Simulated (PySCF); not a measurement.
**C4H5BrN2S: a changed input and its effect**

System: C4H5BrN2S, SMILES CNc1cnsc1Br.
Method of run A: GIAO B3LYP/pcSseg-1 NMR shielding, non-relativistic, gas phase (PySCF 2.14.0).

The geometry comes from this level: GFN2-xTB. Text and figures count atoms from 1; the logs count them from 0 in places.

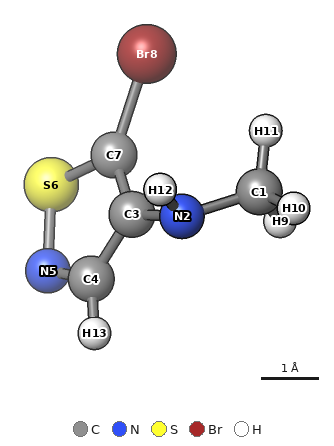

Figure 1. The input geometry (ball-and-stick view, seen at a tilt; atoms are numbered from 1 in the order of the input).

### The input, run A
```
{"job": {"kind": "nmr", "xc": "B3LYP", "basis": "pcSseg-1", "pop": false}, "charge": 0, "multiplicity": 1}
C     -1.881725    -0.080914     0.102497
N     -0.755736    -0.103727    -0.818632
C      0.524229    -0.048708    -0.243057
C      1.512720    -1.031624    -0.494417
N      2.654200    -0.892427     0.119252
S      2.666023     0.429614     1.069522
C      1.054344     0.871553     0.640501
Br     0.272104     2.435676     1.325175
H     -1.710889    -0.831097     0.873682
H     -2.774215    -0.356067    -0.457758
H     -2.058094     0.886877     0.584740
H     -0.871478     0.590779    -1.549625
H      1.368517    -1.869936    -1.151880
```

The first line tells a small driver script what to run in PySCF; the rest is the geometry in Å.

Launched with:
```bash
OMP_NUM_THREADS=1 python <driver script> task.json out
```

Hardware: 1 CPU thread, shared host.

### Output (run A)
```
coarse grid: 56968 points
cycle   1  E = -3236.9139286985  dE =  2.361e-01  |g| = 8.476e-01  |ddm| = 3.847e+00
cycle   2  E = -3236.7957666106  dE =  1.182e-01  |g| = 9.219e-01  |ddm| = 1.434e+00
cycle   3  E = -3236.9145893019  dE = -1.188e-01  |g| = 4.834e-01  |ddm| = 1.358e+00
cycle   4  E = -3236.9697934826  dE = -5.520e-02  |g| = 1.058e-01  |ddm| = 4.874e-01
cycle   5  E = -3236.9716217230  dE = -1.828e-03  |g| = 4.488e-02  |ddm| = 1.473e-01
cycle   6  E = -3236.9721163085  dE = -4.946e-04  |g| = 1.417e-02  |ddm| = 6.270e-02
cycle   7  E = -3236.9721614607  dE = -4.515e-05  |g| = 3.837e-03  |ddm| = 1.561e-02
cycle   8  E = -3236.9721644580  dE = -2.997e-06  |g| = 1.126e-03  |ddm| = 3.909e-03
final grid: 118496 points
cycle   9  E = -3236.9721492649  dE =  4.503e-07  |g| = 1.890e-03  |ddm| = 3.030e-03
cycle  10  E = -3236.9721474654  dE =  1.800e-06  |g| = 3.382e-03  |ddm| = 4.411e-03
cycle  11  E = -3236.9721500605  dE = -2.595e-06  |g| = 2.932e-04  |ddm| = 2.890e-03
cycle  12  E = -3236.9721500793  dE = -1.873e-08  |g| = 4.771e-05  |ddm| = 3.068e-04
cycle  13  E = -3236.9721500798  dE = -5.789e-10  |g| = 1.268e-05  |ddm| = 6.686e-05
converged SCF energy = -3236.9721500798

GIAO shielding tensors (ppm)
atom      isotropic    diamagn.    paramagn.     s11        s22        s33       span
  0 C      144.026     243.897     -99.871    123.139    130.120    178.819     55.680
  1 N      228.757     320.119     -91.362    168.783    233.105    284.382    115.599
  2 C       28.143     248.600    -220.457    -45.123     23.794    105.757    150.881
  3 C       15.990     249.190    -233.200    -64.591      9.271    103.290    167.881
  4 N      -88.916     330.089    -419.006   -355.501   -128.715    217.467    572.968
  5 S       71.348    1056.806    -985.458   -140.172    170.426    183.790    323.962
  6 C       14.791     257.373    -242.582    -80.056     29.597     94.834    174.890
  7 Br    2070.940    3121.429   -1050.488   1387.487   2119.985   2705.349   1317.861
  8 H       29.463      29.712      -0.248     26.270     27.268     34.851      8.581
  9 H       28.879      28.303       0.576     23.843     26.885     35.911     12.068
 10 H       27.812      29.556      -1.744     20.612     30.818     32.006     11.395
 11 H       30.114      32.577      -2.463     23.267     27.600     39.474     16.207
 12 H       23.563      29.715      -6.152     20.670     23.810     26.208      5.538
```

The input of run B differs as follows (lines with − go, lines with + come):
```diff
-C     -1.881725    -0.080914     0.102497
-N     -0.755736    -0.103727    -0.818632
-C      0.524229    -0.048708    -0.243057
-C      1.512720    -1.031624    -0.494417
-N      2.654200    -0.892427     0.119252
-S      2.666023     0.429614     1.069522
-C      1.054344     0.871553     0.640501
-Br     0.272104     2.435676     1.325175
-H     -1.710889    -0.831097     0.873682
-H     -2.774215    -0.356067    -0.457758
-H     -2.058094     0.886877     0.584740
-H     -0.871478     0.590779    -1.549625
-H      1.368517    -1.869936    -1.151880
+C     -1.827597    -0.556738    -0.233101
+N     -0.831516     0.477562    -0.377677
+C      0.468751     0.251821    -0.016005
+C      1.111812    -1.007604     0.108416
+N      2.386234    -0.988808     0.392699
+S      2.957189     0.523971     0.539360
+C      1.413038     1.233000     0.218030
+Br     1.117474     3.090124     0.186718
+H     -1.536427    -1.424345    -0.824919
+H     -2.773402    -0.180532    -0.616491
+H     -1.967122    -0.872244     0.808154
+H     -1.155433     1.416677    -0.190688
+H      0.632612    -1.962398    -0.012223
```

Predict how the results change.

With the same method and basis, run B lies 5.5 kcal/mol lower. The HOMO goes from −6.68 to −5.88 eV. The LUMO goes from −1.37 to −1.12 eV. The dipole moment goes from 2.45 to 3.19 D. Of all shieldings, the largest change is that of Br8, by +107.2 ppm. The SCF takes 14 iterations against 13.

### Output (run B)
```
coarse grid: 56968 points
cycle   1  E = -3236.9301349862  dE =  2.701e-01  |g| = 8.281e-01  |ddm| = 3.874e+00
cycle   2  E = -3236.8277436921  dE =  1.024e-01  |g| = 8.699e-01  |ddm| = 1.268e+00
cycle   3  E = -3236.9158571487  dE = -8.811e-02  |g| = 5.128e-01  |ddm| = 1.289e+00
cycle   4  E = -3236.9787103207  dE = -6.285e-02  |g| = 1.018e-01  |ddm| = 5.214e-01
cycle   5  E = -3236.9804541764  dE = -1.744e-03  |g| = 3.936e-02  |ddm| = 1.362e-01
cycle   6  E = -3236.9808269080  dE = -3.727e-04  |g| = 1.292e-02  |ddm| = 5.663e-02
cycle   7  E = -3236.9808627315  dE = -3.582e-05  |g| = 4.454e-03  |ddm| = 1.580e-02
cycle   8  E = -3236.9808671921  dE = -4.461e-06  |g| = 1.215e-03  |ddm| = 4.651e-03
final grid: 118496 points
cycle   9  E = -3236.9808499506  dE =  6.174e-07  |g| = 2.113e-03  |ddm| = 3.759e-03
cycle  10  E = -3236.9808472022  dE =  2.748e-06  |g| = 4.077e-03  |ddm| = 5.235e-03
cycle  11  E = -3236.9808509087  dE = -3.706e-06  |g| = 4.276e-04  |ddm| = 3.636e-03
cycle  12  E = -3236.9808509493  dE = -4.062e-08  |g| = 8.920e-05  |ddm| = 4.618e-04
cycle  13  E = -3236.9808509512  dE = -1.868e-09  |g| = 1.468e-05  |ddm| = 9.007e-05
cycle  14  E = -3236.9808509512  dE = -4.229e-11  |g| = 9.251e-06  |ddm| = 2.833e-05
converged SCF energy = -3236.9808509512

GIAO shielding tensors (ppm)
atom      isotropic    diamagn.    paramagn.     s11        s22        s33       span
  0 C      147.576     244.257     -96.680    123.818    138.473    180.439     56.621
  1 N      196.496     324.357    -127.860    156.564    191.060    241.865     85.301
  2 C       31.448     250.926    -219.479    -40.817     16.098    119.062    159.879
  3 C       34.672     250.206    -215.534    -44.820     29.587    119.248    164.068
  4 N      -86.900     327.982    -414.882   -349.461   -138.441    227.202    576.663
  5 S       93.156    1056.189    -963.033   -141.496    188.269    232.695    374.191
  6 C       45.683     257.172    -211.488    -20.426     69.649     87.827    108.253
  7 Br    2178.177    3121.399    -943.222   1504.059   2224.912   2805.560   1301.501
  8 H       28.552      29.891      -1.339     24.389     26.384     34.883     10.494
  9 H       28.704      28.185       0.519     23.827     27.051     35.235     11.409
 10 H       28.833      29.430      -0.597     24.297     26.548     35.655     11.358
 11 H       28.633      33.760      -5.127     17.262     32.587     36.050     18.787
 12 H       23.828      30.778      -6.950     19.625     24.740     27.118      7.493
```

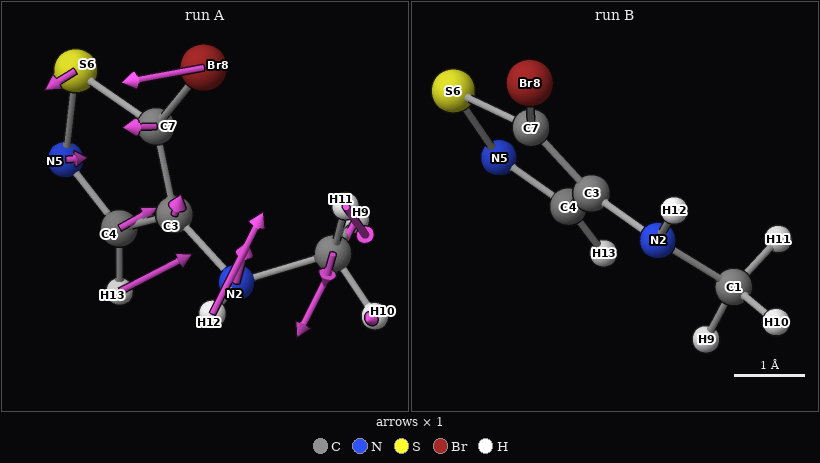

Figure 2. The two input geometries at one scale (ball-and-stick view, seen at a tilt). The pink arrows on the first give the shifts of the atoms after the best rigid fit, at true length. The atom that moves furthest after the best rigid fit is H9 (1.92 Å). Largest moves by element: H 1.92 Å, Br 1.33 Å, N 0.79 Å, C 0.64 Å, S 0.55 Å. Among the contacts that change: N2–C3 1.405 → 1.368 Å, C1–N2 1.455 → 1.443 Å, N5–S6 1.628 → 1.624 Å, N2–H12 1.015 → 1.011 Å.

### The two runs side by side

| quantity | run A | run B |
| --- | --- | --- |
| outcome | converged | converged |
| total energy (hartree) | −3236.972150 | −3236.980851 |
| HOMO (eV) | −6.68 | −5.88 |
| LUMO (eV) | −1.37 | −1.12 |
| dipole moment (D) | 2.45 | 3.19 |
| shielding of C1 (ppm) | 144.0 | 147.6 |
| shielding of N2 (ppm) | 228.8 | 196.5 |
| shielding of C3 (ppm) | 28.1 | 31.4 |
| shielding of C4 (ppm) | 16.0 | 34.7 |
| shielding of S6 (ppm) | 71.3 | 93.2 |
| shielding of C7 (ppm) | 14.8 | 45.7 |
| shielding of Br8 (ppm) | 2070.9 | 2178.2 |
| SCF iterations | 13 | 14 |
| basis functions | 192 | 192 |
| wall time (shared host) | 50 s | 51 s |

For both runs: Spin–orbit coupling is left out, which matters for the heavy atoms.

Hardware used for the timed runs behind this: one thread of Arm Neoverse N1. The machines were shared with other jobs.
